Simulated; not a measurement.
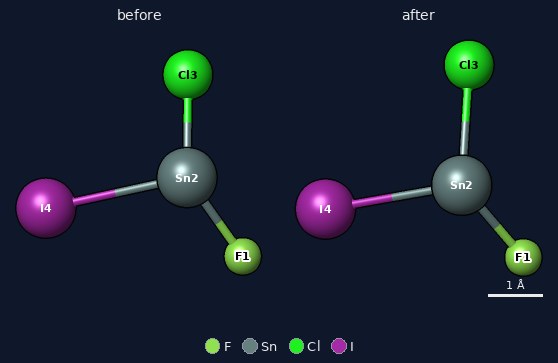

The structure of SnIClF (multiplicity 2) before (left) and after (right) a relaxation, at one scale.

The picture is a ball-and-stick view, seen face on.

Method: UKS HSE06-d3bjatm/def2-TZVP.

Input file:
```yaml
crystal:
  periodic: [false, false, false]
  atoms:
    - {symbol: F, position_ang: [-1.279295, -0.575401, 1.581742]}
    - {symbol: Sn, position_ang: [0.134934, 0.228107, 0.583130]}
    - {symbol: Cl, position_ang: [1.913292, -0.441945, -0.012314]}
    - {symbol: I, position_ang: [-0.949765, 0.781125, -1.972902]}
basis:
  gaussian: {orbitals: def2-TZVP}
magnetization: {spin_polarized: true, initial_magnetization: 1}
hamiltonian: {xc: {name: HSE06}, dispersion: d3bjatm}
accuracy: high
relax: {f_tol: 0.001, max_steps: 2}
output: {forces: true}
```

Command:
```bash
dft run in.yaml --threads 4 --pin off --events-out ev --progress --plain --max-ram 10444MiB
```

Q: Summarise the run.

A: The relaxation stopped without meeting its thresholds, so the last structure isn't shown to be converged. The input was poor on purpose: steps. The energy falls by 1.575 eV in 1 geometry step. The largest force component goes from 8.8 to 0.73 eV/Å. Cl3 moves most after the best rigid fit: 0.19 Å. Largest moves by element: Cl 0.19 Å, Sn 0.19 Å, F 0.05 Å, I 0.02 Å. Some distances before and after: Sn2–Cl3 1.992 → 2.348 Å, Sn2–I4 2.831 → 2.749 Å, F1–Sn2 1.909 → 1.922 Å. Bond angles that change, for instance: F1–Sn2–Cl3 132.6° → 123.2°, F1–Sn2–I4 105.7° → 109.2°.

Time and hardware: the run behind this (4 atoms in its input) lasted 12 s of wall time on 4 threads of AMD EPYC 9R45. The host was shared with other jobs. The program was a development build.
